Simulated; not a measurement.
# TaTi3: what a guessed cell relaxes into

Where does this trial cell of TaTi3 go when cell and atoms are let free?

Computed with an electronic-structure code (DFT PBE, scalar-relativistic, plane waves, PAW, unless a step's input says otherwise).

## 1. The structure to begin with

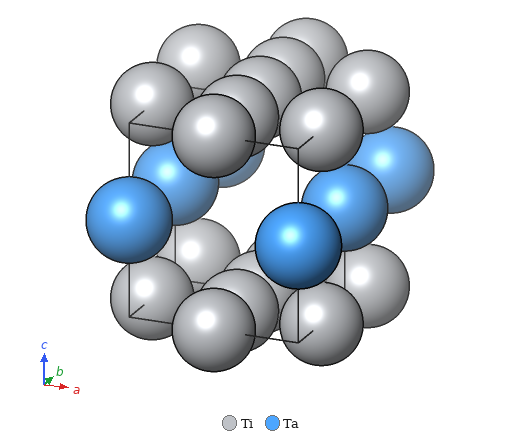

The starting structure, seen slightly off an axis (titanium light grey, tantalum blue). 1×2×1 cells are drawn. Atoms on the faces are drawn again on the opposite ones.

Coordinates:

```
CELL_PARAMETERS angstrom
4.43656 0.00000 0.00000
-2.21828 3.84217 0.00000
0.00000 0.00000 3.85504
ATOMIC_POSITIONS crystal
Ti 0.50000 0.00000 0.00000
Ti 0.00000 0.50000 0.00000
Ti 0.50000 0.50000 0.00000
Ta 0.00000 0.00000 0.50000
```

Recipe of the guess: random cell by space group and Wyckoff sites (P6/mmm, No. 191). Its size is a rough estimate.

## 2. The guess as it stands, on a coarse mesh

input.yaml

```yaml
crystal:
  lattice:
    - [4.43655558, 0.0, 0.0]
    - [-2.21827779, 3.84216983, 0.0]
    - [0.0, 0.0, 3.85503843]
  atoms:
    - { symbol: Ti, position: [0.5, 0.0, 0.0] }
    - { symbol: Ti, position: [0.0, 0.5, 0.0] }
    - { symbol: Ti, position: [0.5, 0.5, 0.0] }
    - { symbol: Ta, position: [0.0, 0.0, 0.5] }
basis:
  ecutwfc: 420
kpoints:
  mp_grid: { grid: [6, 6, 4] }
hamiltonian:
  xc: pbe
scf:
  occupations: { method: gaussian, width: 0.1 }
  lower_state_search: "off"
output:
  forces: true
  stress: true
  eigenvalues: true
```

Launch:

```bash
dft run input.yaml --threads 1 --pin off --max-ram 2560MiB --backend cpu --events-out ev --progress --plain --runs-dir out
```

Log, cut to the lines that bear on the results:

```text
Warning: RAYON_NUM_THREADS=1 ignored (pool sized by the plan → 1); use --threads N
[...]
Pseudopotentials: kind: paw
Pseudopotential: Ti, paw, valence charge 12, recommended cutoff 420 eV (normal), Ti.paw
Pseudopotential: Ta, paw, valence charge 13, recommended cutoff 420 eV (normal), Ta.paw
Functional definition: PBE
[...]
Crystal: 4 atoms, lattice volume = 65.713 Å³
Basis set: ecut = 420 eV, 1315 PW (Γ), exchange–correlation on 60×60×54 points (8 copies of the dense FFT grid, shifted against one another)
Bands: 30, of which v1, the nominal top of the filled ones, is band 25 counted from 1 (24 counted from 0)
Symmetry: 24 space group operations
Space group: P6/mmm (ITA 191), of the structure as read, at distance tolerance 4.0e-5 Å
[...]
SCF converged after 7 iterations
Free energy (F): -17425.106030 eV
[...]
E sigma→0 (E₀):  -17425.090161 eV
Entropy (-TS):   -0.031738 eV (-7.935 meV/atom)
Fermi energy:    15.642579 eV
[...]
--- Forces (eV/Å), atoms counted from 1 ---
  atom   1  Ti     0.00000000    -0.00000000     0.00000000
  atom   2  Ti     0.00000000    -0.00000000     0.00000000
  atom   3  Ti    -0.00000000     0.00000000     0.00000000
  atom   4  Ta    -0.00000000     0.00000000     0.00000000
[...]
--- Stress (GPa, compression-positive) ---
       42.576721      -0.000000       0.000000
       -0.000000      42.576721       0.000000
        0.000000       0.000000      -8.399903
  P = ⅓ Tr σ = 25.5845 GPa (255.845 kbar)
--- Band table (eV; the first three rows and the last of 21) ---
[...]
```

Wall time 5.2 s (1 thread of AMD EPYC, shared host); peak memory 0.4 GiB.

Read-out: pressure 25.6 GPa, largest force 0.00 eV/Å, gap on this mesh none (metal). A guess like this is first relaxed loosely on the coarse mesh.

[end of part 1 of 4]
